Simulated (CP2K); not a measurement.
**C2H5AlCl (SMILES C[CH2][Al][Cl]) at MNDOD**

What is the vertical doublet–quartet gap of C2H5AlCl at MNDOD? 

The results are computed with CP2K 2026.2.

1 further run of the same task is left out (set aside as unsound or not needed).

## Step 1: The structure to begin with

C2H5AlCl: 9 atoms, total charge 0, spin state doublet. As SMILES, `C[CH2][Al][Cl]`. The shape comes from GFN2-xTB, which is rough for such elements, and wasn't checked as a minimum. This is one conformer, not always the lowest.

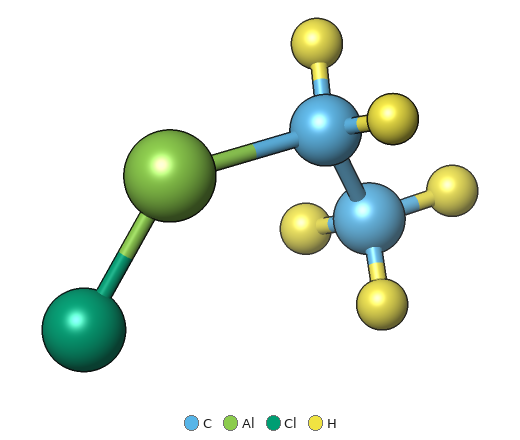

Viewed from a chosen angle; carbon blue, aluminium green, chlorine teal, hydrogen yellow.

## Step 2: Energy and forces at MNDOD

Input file molecule.xyz:

```xyz
9

C     -0.115680     0.984530     0.036600
C     -0.233210    -0.398940     0.684810
Al     0.357920    -1.934040    -0.538230
Cl     1.157220    -1.673370    -2.404360
H     -0.728690     1.043110    -0.861920
H     -0.439970     1.768180     0.722660
H      0.915030     1.189390    -0.250760
H      0.359810    -0.415930     1.609620
H     -1.272420    -0.562940     1.001580
```

Input file job.inp:

```
&FORCE_EVAL
  METHOD QS
  &DFT
    MULTIPLICITY 2
    UNRESTRICTED_KOHN_SHAM T
    &QS
      METHOD MNDOD
      EPS_DEFAULT 1.0E-10
      &SE
        &COULOMB
          CUTOFF [angstrom] 50
          RC_RANGE [angstrom] 0
        &END COULOMB
        &EXCHANGE
          CUTOFF [angstrom] 50
          RC_RANGE [angstrom] 0
        &END EXCHANGE
      &END SE
    &END QS
    &POISSON
      PERIODIC NONE
      POISSON_SOLVER ANALYTIC
    &END POISSON
    &SCF
      SCF_GUESS ATOMIC
      EPS_SCF 1.0E-07
      MAX_SCF 100
      ADDED_MOS 8
      &DIAGONALIZATION
        ALGORITHM STANDARD
      &END DIAGONALIZATION
      &MIXING
        METHOD DIRECT_P_MIXING
        ALPHA 0.4
      &END MIXING
    &END SCF
    &PRINT
      &MOMENTS
        PERIODIC F
        REFERENCE COM
        MAX_MOMENT 1
      &END MOMENTS
      &MO ON
        ENERGIES T
        OCCUPATION_NUMBERS T
        NDIGITS 6
        &EACH
          QS_SCF 0
        &END EACH
        ADD_LAST NUMERIC
      &END MO
      &HIRSHFELD OFF
      &END HIRSHFELD
    &END PRINT
  &END DFT
  &SUBSYS
    &CELL
      ABC 18.4 19.7 20
      PERIODIC NONE
    &END CELL
    &TOPOLOGY
      COORD_FILE_NAME molecule.xyz
      COORD_FILE_FORMAT XYZ
      &CENTER_COORDINATES
      &END CENTER_COORDINATES
    &END TOPOLOGY
  &END SUBSYS
  &PRINT
    &FORCES ON
    &END FORCES
  &END PRINT
&END FORCE_EVAL

&GLOBAL
  PROJECT_NAME job
  RUN_TYPE ENERGY_FORCE
  PRINT_LEVEL MEDIUM
&END GLOBAL
```

Started as:

```console
OMP_NUM_THREADS=1 cp2k.psmp -i job.inp -o job.out
```

The program printed, shortened:

```text
CP2K| version string:                                       CP2K version 2026.2
[...]
 GLOBAL| Method name                                                        CP2K
[...]
 GLOBAL| Run type                                                   ENERGY_FORCE
[...]
                             - Atoms:                                          9
[...]
                             - Spherical basis functions:                     31
[...]
 Number of electrons:                                                         12
[...]
     1 P_Mix/Diag. 0.40E+00    0.0     0.53021699       -18.1716108066 -1.82E+01
[...]
    25 DIIS/Diag.  0.11E-06    0.0     0.00000007       -23.6017616013 -1.85E-13
  *** SCF run converged in    25 steps ***
  Core-core repulsion energy [eV]:                           1151.48477184785997
  Core Hamiltonian energy [eV]:                             -1006.54161925872518
  Two-electron integral energy [eV]:                        -1574.35949442737842
  Electronic energy [eV]:                                   -1793.72136647241427
  Total energy [eV]:                                         -642.23659462455441
  Atomic reference energy [eV]:                               640.11275765822040
  Heat of formation [kcal/mol]:                               -48.97684782972724
[...]
 SE_DIPOLE| Moment [Debye]          0.15745478       0.45175023      -0.40900010
 SE_DIPOLE| Derivative [a.u.]       0.00000000       0.00000000       0.00000000
 ENERGY| Total FORCE_EVAL ( QS ) energy [hartree]            -23.601761601323901
 FORCES| Atomic forces [hartree/bohr]
 FORCES|   Atom     x               y               z               |f|
 FORCES|      1  3.00013728E-04 -2.06461539E-02  4.69054044E-03   2.11743914E-02
 FORCES|      2  1.19321426E-02 -1.85976566E-02 -2.80413246E-02   3.57010468E-02
 FORCES|      3 -1.67028634E-02  2.63789906E-02  3.60023553E-02   4.76550771E-02
 FORCES|      4  6.67647743E-03  1.31489184E-03 -1.54216210E-02   1.68561765E-02
 FORCES|      5 -1.17309886E-02  3.33190893E-03 -1.57836003E-02   1.99459207E-02
 FORCES|      6 -4.71196174E-03  1.19719654E-02  9.64905857E-03   1.60821289E-02
 FORCES|      7  1.83090975E-02  6.04334018E-03 -4.54967047E-03   1.98102123E-02
 FORCES|      8  1.11315422E-02 -3.78972343E-03  1.15880411E-02   1.65092680E-02
 FORCES|      9 -1.52034597E-02 -6.00756295E-03  1.86622093E-03   1.64535339E-02
 FORCES| Sum     5.55111512E-17  5.96744876E-16 -1.94289029E-16
 FORCES| Total atomic force                                       6.30027112E-16
[...]
```

Run time: 1.2 s. Hardware: 1 thread of AMD EPYC 7R43 (Zen 3), shared host; peak memory 0.18 GiB.

## Step 3: The quartet at the same level

molecule.xyz is that of step 2.

Input file job.inp:

```
&GLOBAL
   PROJECT job
   RUN_TYPE ENERGY_FORCE
   PRINT_LEVEL MEDIUM
&END

&FORCE_EVAL
   METHOD Quickstep
   &DFT
      CHARGE 0
      MULTIPLICITY 4
      UKS T
      &QS
         METHOD MNDOD
         EPS_DEFAULT 1.0E-10
         &SE
            &COULOMB
               CUTOFF [angstrom] 50
               RC_RANGE [angstrom] 0
            &END
            &EXCHANGE
               CUTOFF [angstrom] 50
               RC_RANGE [angstrom] 0
            &END
         &END
      &END
      &POISSON
         PERIODIC NONE
         POISSON_SOLVER ANALYTIC
      &END
      &SCF
         SCF_GUESS ATOMIC
         EPS_SCF 1.0E-07
         MAX_SCF 150
         &DIAGONALIZATION
            ALGORITHM STANDARD
         &END
         &MIXING
            METHOD DIRECT_P_MIXING
            ALPHA 0.4
         &END
      &END
      &PRINT
         &MOMENTS
            PERIODIC F
            REFERENCE COM
            MAX_MOMENT 1
         &END
         &MO ON
            ENERGIES T
            OCCUPATION_NUMBERS T
            NDIGITS 6
            &EACH
               QS_SCF 0
            &END
            ADD_LAST NUMERIC
         &END
         &HIRSHFELD OFF
         &END
      &END
   &END
   &SUBSYS
      &CELL
         ABC [angstrom] 18.4 19.7 20
         PERIODIC NONE
      &END
      &TOPOLOGY
         COORD_FILE_NAME molecule.xyz
         COORD_FILE_FORMAT XYZ
         &CENTER_COORDINATES
         &END
      &END
   &END
   &PRINT
      &FORCES ON
      &END
   &END
&END
```

Started as:

```console
OMP_NUM_THREADS=1 cp2k.psmp -i job.inp > job.out 2>&1
```

The program printed, shortened:

```text
CP2K| version string:                                       CP2K version 2026.2
[...]
 GLOBAL| Method name                                                        CP2K
[...]
 GLOBAL| Run type                                                   ENERGY_FORCE
[...]
                             - Atoms:                                          9
[...]
                             - Spherical basis functions:                     31
[...]
 Number of electrons:                                                         13
[...]
     1 P_Mix/Diag. 0.40E+00    0.0     0.53022425       -18.1716108066 -1.82E+01
[...]
    35 DIIS/Diag.  0.69E-07    0.0     0.00000009       -23.4521646316 -7.46E-14
  *** SCF run converged in    35 steps ***
  Core-core repulsion energy [eV]:                           1151.48477184785997
  Core Hamiltonian energy [eV]:                             -1002.75633636547013
  Two-electron integral energy [eV]:                        -1573.78857907849419
  Electronic energy [eV]:                                   -1789.65062590471734
  Total energy [eV]:                                         -638.16585405685726
  Atomic reference energy [eV]:                               640.11275765822040
  Heat of formation [kcal/mol]:                                44.89666718048449
[...]
 ENERGY| Total FORCE_EVAL ( QS ) energy [hartree]            -23.452164631571975
 FORCES| Atomic forces [hartree/bohr]
 FORCES|   Atom     x               y               z               |f|
 FORCES|      1  7.88276840E-03 -3.15770065E-02 -1.33564128E-02   3.51800958E-02
 FORCES|      2 -2.61918936E-02  9.69496204E-02  4.88743014E-02   1.11686801E-01
 FORCES|      3  1.99249870E-03 -4.50184899E-02 -9.10460039E-04   4.50717586E-02
 FORCES|      4  9.04483456E-03  7.23396770E-03 -2.13069118E-02   2.42512641E-02
 FORCES|      5 -1.21175306E-02  3.84916197E-03 -1.54283103E-02   1.99920823E-02
 FORCES|      6 -6.02221661E-03  8.20849631E-03  1.41040686E-02   1.73945755E-02
 FORCES|      7  1.83159564E-02  6.61353159E-03 -4.03956693E-03   1.98879652E-02
 FORCES|      8  2.41754821E-02 -2.11494716E-02  3.81958396E-03   3.23472302E-02
 FORCES|      9 -1.70798993E-02 -2.51098099E-02 -1.17562921E-02   3.25643351E-02
 FORCES| Sum     4.02455846E-16  6.17561557E-16  4.16333634E-16
 FORCES| Total atomic force                                       8.46573494E-16
[...]
```

Run time: 1.3 s. Hardware: 1 thread of AMD EPYC 7R43 (Zen 3), shared host; peak memory 0.18 GiB.

## Step 4: Results

At MNDOD:

| quantity | value |
| --- | --- |
| doublet: total energy | -23.60176 Eh |
| doublet: dipole moment | 0.63 D |
| doublet: HOMO energy (highest over α and β) | -8.05 eV |
| doublet: LUMO energy (lowest over α and β) | -0.03 eV |
| doublet: heat of formation at this unrelaxed shape | -49.0 kcal/mol |
| doublet: largest force on an atom | 2.451 eV/Å |
| quartet: total energy | -23.45216 Eh |
| quartet: dipole moment | 5.23 D |
| quartet: HOMO energy (highest over α and β) | -6.23 eV |
| quartet: heat of formation at this unrelaxed shape | 44.9 kcal/mol |
| quartet: largest force on an atom | 5.743 eV/Å |
| vertical energy of the quartet above the doublet | 4.071 eV |

In words: At this shape the quartet lies 4.07 eV (393 kJ/mol) above the doublet. The largest force (doublet) is 2.45 eV/Å: the shape isn't a stationary point for this species at this level.
